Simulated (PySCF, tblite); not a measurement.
**C4H10AlBrO: geometry, infrared bands and NMR shifts**

What infrared bands and NMR shifts should C4H10AlBrO (`C/C=C/[O+](C)[AlH2-][Br]`) show?

Computed with tblite 0.8.0 and PySCF 2.14.0, with density-fitted response routines of our own, on a single molecule in the gas phase. Atoms are numbered from 0 throughout.

### 1 Starting geometry

17 atoms, charge 0, multiplicity 1; geometry from: force field or distance geometry start.

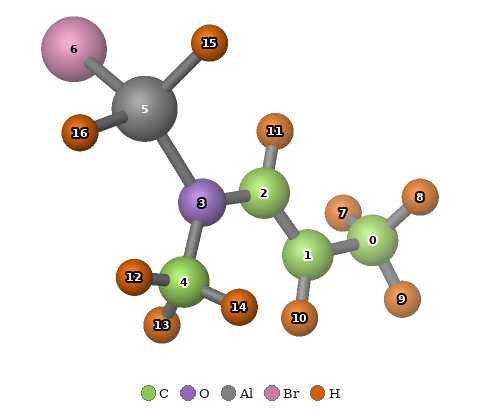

The starting geometry (carbon green, oxygen purple, aluminium grey, bromine pink, hydrogen orange), atoms numbered.

### 2 Geometry optimisation with GFN2-xTB

Job settings and geometry (Å):

```
{"job": {"kind": "relax", "xc": "GFN2-xTB", "basis": "xTB"}, "charge": 0, "multiplicity": 1}
C      2.870800     0.074500     0.255400
C      1.461600    -0.449400     0.176400
C      0.432900     0.371600     0.046400
O     -0.915800    -0.056700    -0.039000
C     -1.280000    -1.450500     0.058500
Al    -2.260600     1.234100    -0.245100
Br    -1.890300     2.419000    -2.272100
H      3.112000     0.632400    -0.672800
H      2.969700     0.757200     1.127100
H      3.574300    -0.763700     0.378600
H      1.324700    -1.526000     0.252300
H      0.624900     1.436200    -0.017900
H     -2.382600    -1.594700    -0.013100
H     -0.802500    -2.013600    -0.783700
H     -0.950700    -1.861200     1.026000
H     -2.201600     2.256300     0.996600
H     -3.693700     0.546400    -0.283500
```

Launch:

```sh
OMP_NUM_THREADS=1 python probes_run.py task.json out
```

This one command runs all jobs of the session in turn.

What it wrote:

```text
step      E/eV     max force
  0    -624.46240    2.017
  1    -624.60436    1.572
  2    -624.78514    0.961
  3    -624.82336    0.826
  4    -624.86365    0.365
  5    -624.88108    0.343
  6    -624.89478    0.290
  7    -624.90416    0.291
  8    -624.90995    0.202
  9    -624.91399    0.149
 10    -624.91773    0.201
 11    -624.92248    0.240
 12    -624.92856    0.234
 13    -624.93454    0.171
 14    -624.93844    0.149
 15    -624.94031    0.104
 16    -624.94149    0.103
 17    -624.94279    0.091
 18    -624.94396    0.094
 19    -624.94481    0.076
 20    -624.94534    0.051
 21    -624.94573    0.060
 22    -624.94613    0.060
 23    -624.94662    0.064
 24    -624.94726    0.069
 25    -624.94807    0.066
 26    -624.94900    0.075
 27    -624.94992    0.065
 28    -624.95072    0.074
 29    -624.95144    0.072
 30    -624.95212    0.064
 31    -624.95280    0.057
 32    -624.95343    0.063
 33    -624.95391    0.050
 34    -624.95425    0.054
 35    -624.95452    0.039
 36    -624.95476    0.046
 37    -624.95500    0.043
 38    -624.95522    0.054
 39    -624.95545    0.056
 40    -624.95575    0.066
 41    -624.95614    0.081
 42    -624.95652    0.063
 43    -624.95676    0.032
 44    -624.95688    0.026
 45    -624.95696    0.027
 46    -624.95705    0.028
 47    -624.95712    0.021
 48    -624.95717    0.021
 49    -624.95723    0.019
 50    -624.95731    0.029
 51    -624.95742    0.029
 52    -624.95751    0.021
 53    -624.95758    0.019
 54    -624.95765    0.026
 55    -624.95772    0.029
 56    -624.95778    0.021
 57    -624.95782    0.015
 58    -624.95785    0.012
 59    -624.95789    0.019
 60    -624.95794    0.028
 61    -624.95802    0.031
 62    -624.95810    0.023
 63    -624.95816    0.018
 64    -624.95821    0.020
 65    -624.95827    0.026
 66    -624.95837    0.042
 67    -624.95853    0.053
 68    -624.95874    0.052
 69    -624.95897    0.037
 70    -624.95921    0.036
 71    -624.95946    0.044
 72    -624.95975    0.048
 73    -624.96005    0.044
 74    -624.96034    0.034
 75    -624.96062    0.047
 76    -624.96096    0.068
 77    -624.96143    0.081
 78    -624.96203    0.078
 79    -624.96271    0.062
 80    -624.96307    0.106
 81    -624.96351    0.128
 82    -624.96459    0.084
 83    -624.96578    0.070
 84    -624.96706    0.103
 85    -624.96875    0.095
 86    -624.96566    0.325
 87    -624.97201    0.079
 88    -624.97366    0.081
 89    -624.97379    0.209
 90    -624.97646    0.069
 91    -624.97757    0.066
 92    -624.97911    0.113
 93    -624.98095    0.065
 94    -624.98172    0.065
 95    -624.98335    0.090
 96    -624.98433    0.055
 97    -624.98529    0.056
 98    -624.98593    0.055
 99    -624.98626    0.057
100    -624.98654    0.060
101    -624.98695    0.054
102    -624.98762    0.051
103    -624.98861    0.065
104    -624.98998    0.090
105    -624.99149    0.099
106    -624.99285    0.092
107    -624.99394    0.062
108    -624.99482    0.054
109    -624.99557    0.078
110    -624.99624    0.093
111    -624.99693    0.083
112    -624.99782    0.073
113    -624.99903    0.079
114    -625.00036    0.092
115    -625.00180    0.079
116    -625.00278    0.078
117    -625.00385    0.065
118    -625.00455    0.065
119    -625.00529    0.070
120    -625.00582    0.072
121    -625.00638    0.076
122    -625.00700    0.067
123    -625.00768    0.063
124    -625.00830    0.050
125    -625.00890    0.056
126    -625.00945    0.057
127    -625.00989    0.072
128    -625.01039    0.057
129    -625.01114    0.059
130    -625.01154    0.068
131    -625.01216    0.073
132    -625.01265    0.053
133    -625.01312    0.040
134    -625.01349    0.050
135    -625.01387    0.054
136    -625.01432    0.095
137    -625.01479    0.054
138    -625.01534    0.042
139    -625.01582    0.043
140    -625.01608    0.046
141    -625.01677    0.054
142    -625.01742    0.042
143    -625.01795    0.041
144    -625.01819    0.033
145    -625.01831    0.025
146    -625.01841    0.020
147    -625.01850    0.016
148    -625.01854    0.010
149    -625.01856    0.008
```

The steps of the relaxation: (not every step is listed)

| step | energy from step 0 (eV) | largest force (eV/Å) |
| --- | --- | --- |
| 0 | 0.0000 | 2.0167 |
| 1 | -0.1420 | 1.5720 |
| 2 | -0.3227 | 0.9610 |
| 3 | -0.3610 | 0.8260 |
| 4 | -0.4013 | 0.3652 |
| 5 | -0.4187 | 0.3429 |
| 6 | -0.4324 | 0.2900 |
| 7 | -0.4418 | 0.2908 |
| 8 | -0.4475 | 0.2024 |
| 21 | -0.4833 | 0.0596 |
| 34 | -0.4918 | 0.0536 |
| 47 | -0.4947 | 0.0209 |
| 60 | -0.4955 | 0.0283 |
| 73 | -0.4977 | 0.0441 |
| 86 | -0.5033 | 0.3248 |
| 99 | -0.5239 | 0.0570 |
| 112 | -0.5354 | 0.0727 |
| 125 | -0.5465 | 0.0558 |
| 138 | -0.5529 | 0.0424 |
| 144 | -0.5558 | 0.0332 |
| 145 | -0.5559 | 0.0249 |
| 146 | -0.5560 | 0.0201 |
| 147 | -0.5561 | 0.0162 |
| 148 | -0.5561 | 0.0102 |
| 149 | -0.5562 | 0.0082 |

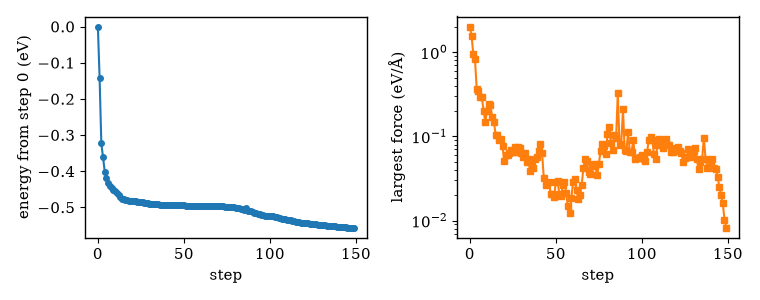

Energy and largest force along the relaxation.

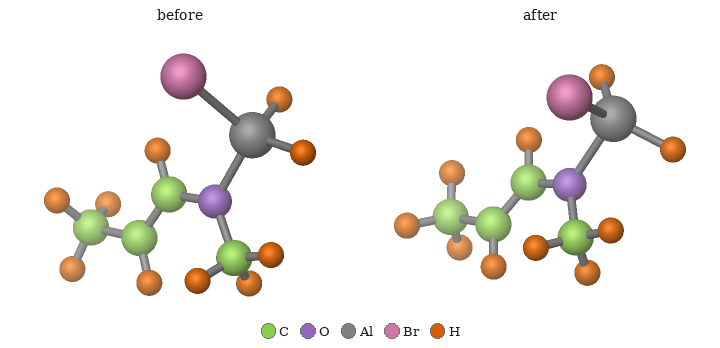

The geometry before (left) and after (right).

Close pairs (by a distance rule), those that changed most:

| bond | before (Å) | after (Å) | change (Å) |
| --- | --- | --- | --- |
| Al5–Br6 | 2.377 | 2.272 | -0.105 |
| Al5–H15 | 1.609 | 1.549 | -0.061 |
| O3–Al5 | 1.875 | 1.929 | +0.053 |
| C2–O3 | 1.418 | 1.380 | -0.037 |
| Al5–H16 | 1.590 | 1.554 | -0.037 |
| O3–C4 | 1.444 | 1.415 | -0.029 |
| C4–H13 | 1.120 | 1.093 | -0.027 |
| C0–H8 | 1.112 | 1.086 | -0.026 |

The next job starts from the end point, and lists it.

### 3 Vibrational analysis with GFN2-xTB

Job settings and geometry (Å):

```
{"job": {"kind": "ir", "xc": "GFN2-xTB", "basis": "xTB"}, "charge": 0, "multiplicity": 1}
C      2.849379     0.041026     0.428547
C      1.458844    -0.431749     0.166675
C      0.410911     0.370679     0.219229
O     -0.910748     0.041169    -0.004043
C     -1.212991    -1.302450    -0.327937
Al    -2.348953     1.323606    -0.089688
Br    -2.764604     1.453158    -2.319550
H      3.480874    -0.164042    -0.434205
H      2.869429     1.107057     0.634545
H      3.271829    -0.491612     1.279501
H      1.362601    -1.480714    -0.072424
H      0.488846     1.424379     0.453244
H     -2.299324    -1.355469    -0.431260
H     -0.743769    -1.588345    -1.272658
H     -0.893375    -1.972880     0.473136
H     -1.631761     2.529521     0.566231
H     -3.394185     0.508696     0.720745
```

What it wrote:

```text
mode    cm-1     km/mol
  1      21.9      1.38
  2      56.4      3.26
  3     108.7      2.47
  4     129.7      0.06
  5     162.6      0.97
  6     174.4      2.93
  7     252.1      2.00
  8     260.6      0.74
  9     270.6     25.57
 10     337.6      2.20
 11     365.3      0.94
 12     413.3     87.23
 13     431.1      4.46
 14     499.8      5.93
 15     619.6     12.13
 16     677.6    714.86
 17     722.2      2.24
 18     790.1    405.61
 19     907.8     40.25
 20     977.9     37.40
 21     986.0     51.18
 22    1038.0      0.45
 23    1108.3     31.63
 24    1124.5      3.93
 25    1139.4    106.70
 26    1165.5     70.70
 27    1265.5     15.44
 28    1275.4      5.55
 29    1395.3     12.67
 30    1404.9      9.48
 31    1444.1     19.03
 32    1465.9     15.43
 33    1470.2      7.32
 34    1478.5      5.99
 35    1733.6     46.54
 36    1743.1    330.66
 37    1767.3    215.84
 38    2976.1     12.81
 39    2980.2      6.14
 40    2982.8      9.71
 41    3009.8     16.95
 42    3025.9     17.94
 43    3057.9      5.01
 44    3058.2      6.41
 45    3088.2     34.19
```

The strongest bands and the atoms that carry them (share of the mass-weighted mode):

| cm⁻¹ | km/mol | atoms |
| --- | --- | --- |
| 413 | 87.2 | H15 50 %, H16 36 %, Al5 11 % |
| 678 | 714.9 | H15 47 %, H16 42 % |
| 790 | 405.6 | H16 49 %, H15 44 % |
| 986 | 51.2 | H8 14 %, C0 14 %, C4 14 %, H7 13 % |
| 1139 | 106.7 | O3 35 %, C2 21 %, C1 13 %, C4 11 % |
| 1166 | 70.7 | O3 19 %, H12 18 %, C1 15 % |
| 1743 | 330.7 | H16 91 % |
| 1767 | 215.8 | H15 92 % |

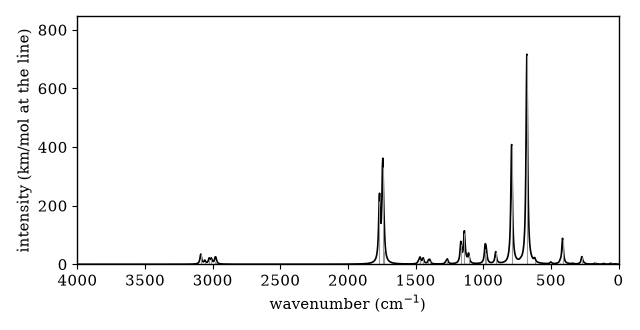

The infrared spectrum from these modes, unscaled. Lines are broadened to a width of 14 cm⁻¹ (Lorentzian).

### 4 Nuclear shieldings: PBE0/pcSseg-1

The job, as its differences from that of step 3:

```diff
@@ -1,2 +1,2 @@
-{"job": {"kind": "ir", "xc": "GFN2-xTB", "basis": "xTB"}, "charge": 0, "multiplicity": 1}
+{"job": {"kind": "nmr", "xc": "PBE0", "basis": "pcSseg-1"}, "charge": 0, "multiplicity": 1}
 C      2.849379     0.041026     0.428547
```

Level: GIAO PBE0/pcSseg-1 NMR shielding, non-relativistic, gas phase.

What it wrote:

```text
coarse grid: 64304 points
cycle   1  E = -3049.2449736066  dE = -5.455e-01  |g| = 7.794e-01  |ddm| = 3.611e+00
cycle   2  E = -3049.2479885502  dE = -3.015e-03  |g| = 5.218e-01  |ddm| = 6.645e-01
cycle   3  E = -3049.2840443935  dE = -3.606e-02  |g| = 2.089e-01  |ddm| = 4.153e-01
cycle   4  E = -3049.2928511742  dE = -8.807e-03  |g| = 3.827e-02  |ddm| = 1.442e-01
cycle   5  E = -3049.2931001209  dE = -2.489e-04  |g| = 1.550e-02  |ddm| = 3.700e-02
cycle   6  E = -3049.2931498019  dE = -4.968e-05  |g| = 4.099e-03  |ddm| = 1.310e-02
cycle   7  E = -3049.2931532720  dE = -3.470e-06  |g| = 7.544e-04  |ddm| = 3.454e-03
final grid: 134728 points
cycle   8  E = -3049.2931907008  dE =  1.175e-08  |g| = 9.430e-04  |ddm| = 2.123e-03
cycle   9  E = -3049.2931904942  dE =  2.066e-07  |g| = 1.373e-03  |ddm| = 1.632e-03
cycle  10  E = -3049.2931908897  dE = -3.955e-07  |g| = 2.113e-04  |ddm| = 1.019e-03
cycle  11  E = -3049.2931908994  dE = -9.658e-09  |g| = 1.596e-05  |ddm| = 1.557e-04
cycle  12  E = -3049.2931908994  dE = -4.729e-11  |g| = 6.703e-06  |ddm| = 1.568e-05
converged SCF energy = -3049.2931908994

GIAO shielding tensors (ppm)
atom      isotropic    diamagn.    paramagn.     s11        s22        s33       span
  0 C      170.759     245.937     -75.177    157.031    167.927    187.320     30.289
  1 C       76.840     260.940    -184.100    -14.998     75.644    169.875    184.874
  2 C       37.728     255.172    -217.444    -56.538     80.998     88.723    145.261
  3 O      247.315     402.023    -154.709    165.236    282.254    294.454    129.218
  4 C      129.752     247.705    -117.953     99.288    113.573    176.395     77.107
  5 Al     400.979     795.140    -394.161    379.688    384.969    438.280     58.591
  6 Br    2787.224    3125.830    -338.606   2522.726   2893.151   2945.796    423.070
  7 H       29.717      27.649       2.068     25.273     27.512     36.367     11.094
  8 H       29.966      29.180       0.786     25.695     29.402     34.801      9.106
  9 H       29.741      27.430       2.311     25.222     27.350     36.652     11.430
 10 H       26.597      34.997      -8.400     23.471     25.188     31.132      7.661
 11 H       24.684      33.632      -8.948     20.256     23.909     29.886      9.630
 12 H       26.809      29.832      -3.022     22.074     27.125     31.229      9.154
 13 H       27.992      31.249      -3.256     24.231     26.517     33.230      8.999
 14 H       28.058      31.092      -3.034     24.245     25.713     34.215      9.969
 15 H       27.409      30.299      -2.890     23.587     25.914     32.724      9.137
 16 H       27.289      29.894      -2.604     23.684     25.485     32.699      9.015
```

It took 67 s on 1 thread of Arm Neoverse N1, shared host; peak memory 1 GiB.

Shifts follow as δ = σ(reference) − σ, with reference shieldings (ppm) from runs at the same level and on the same kind of geometry: 1H TMS 31.72, 13C TMS 186.9, 17O H2O 336.1, 27Al AlH4- 490.0, 79Br HBr 2622. The references are single molecules in the gas phase, so shifts against H2O, NH3, PH3, H3PO4 or CFCl3 are not on the usual liquid scales and can be off by tens of ppm. Shifts against hydride references such as AlH4− lie on their own scale. Atoms listed in one row are averaged.

| atoms | environment | σ (ppm) | δ (ppm) |
| --- | --- | --- | --- |
| C2 | alkene CH | 37.7 | 149.2 |
| C1 | alkene CH | 76.8 | 110.1 |
| C4 | methyl carbon bonded to O | 129.8 | 57.2 |
| C0 | allylic methyl carbon | 170.8 | 16.2 |
| H11 | hydrogen on an alkene CH | 24.68 | 7.03 |
| H10 | hydrogen on an alkene CH | 26.60 | 5.12 |
| H15, H16 | hydrogen on an aluminium bonded to Br, O | 27.35 | 4.37 |
| H12, H13, H14 | hydrogen on a methyl carbon bonded to O | 27.62 | 4.10 |
| H7, H8, H9 | hydrogen on an allylic methyl carbon | 29.81 | 1.91 |
| O3 | donor oxygen of a Lewis adduct | 247.3 | 88.8 |
| Al5 | aluminium bonded to Br, O, 2 H | 401.0 | 89.0 |
| Br6 | bromine bonded to Al | 2787 | -165 |

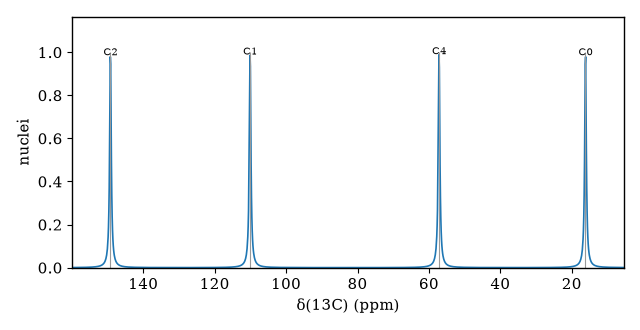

13C lines at the computed shifts, without couplings. Lines are broadened to a width of 0.53 ppm (Lorentzian).

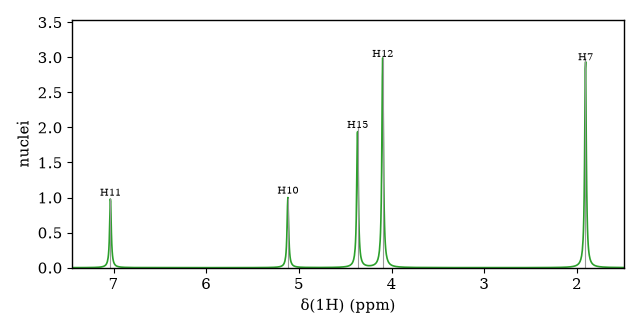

1H lines at the computed shifts, without couplings. Lines are broadened to a width of 0.02 ppm (Lorentzian).

The run also stored atomic charges by several schemes (e):

| atoms | Mulliken | IAO | Hirshfeld | ESP fit |
| --- | --- | --- | --- | --- |
| C0 | -0.20 | -0.42 | -0.11 | -0.44 |
| C1 | -0.35 | -0.19 | -0.06 | 0.01 |
| C2 | 0.26 | 0.03 | 0.04 | -0.25 |
| O3 | -0.64 | -0.28 | -0.02 | -0.04 |
| C4 | -0.03 | -0.21 | -0.01 | -0.12 |
| Al5 | 0.88 | 0.62 | 0.33 | 0.56 |
| Br6 | -0.46 | -0.36 | -0.24 | -0.33 |

ESP fit charges:

C0 -0.44; C1 0.01; C2 -0.25; O3 -0.04; C4 -0.12; Al5 0.56; Br6 -0.33; H7 0.14; H8 0.15; H9 0.14; H10 0.12; H11 0.23; H12 0.10; H13 0.11; H14 0.12; H15 -0.25; H16 -0.25

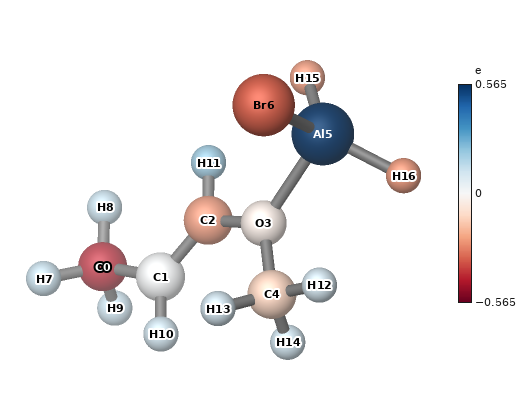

ESP fit charges, as colours on the atoms.

Mayer bond orders: C0–C1 1.06, C1–C2 1.90, C2–O3 0.80, O3–C4 0.81, O3–Al5 0.29, Al5–Br6 0.88.

### 5 Summary of results

| quantity | value |
| --- | --- |
| strongest single infrared mode (GFN2-xTB) | 678 cm⁻¹, 715 km/mol |
| zero-point energy (GFN2-xTB) | 79.1 kcal/mol |
| 13C shifts against TMS (PBE0/pcSseg-1) | 149.2, 110.1, 57.2, 16.2 ppm |
| 1H shifts against TMS (PBE0/pcSseg-1, means over atoms taken as alike) | 7.03, 5.12, 4.37, 4.10, 1.91 ppm |
| 17O shifts against H2O (PBE0/pcSseg-1) | 88.8 ppm |
| 27Al shifts against AlH4- (PBE0/pcSseg-1) | 89.0 ppm |
| 79Br shifts against HBr (PBE0/pcSseg-1) | -165 ppm |

What this shows: The optimisation took 149 steps and gained 0.556 eV; among the close pairs (by a distance rule), Al5–Br6 changed most, from 2.377 to 2.272 Å. All 45 modes are real, so the xTB geometry is a minimum. The strongest single mode, at 678 cm⁻¹, moves mainly H15 and H16. Unscaled tight-binding wavenumbers are off by several per cent, some by more. Its intensities can rank the bands wrongly. At PBE0/pcSseg-1: The largest span, 423 ppm, is at Br6, where the paramagnetic term is -339 ppm. Spin-orbit coupling is left out, which matters for shieldings and couplings at and beside the heavy atoms.
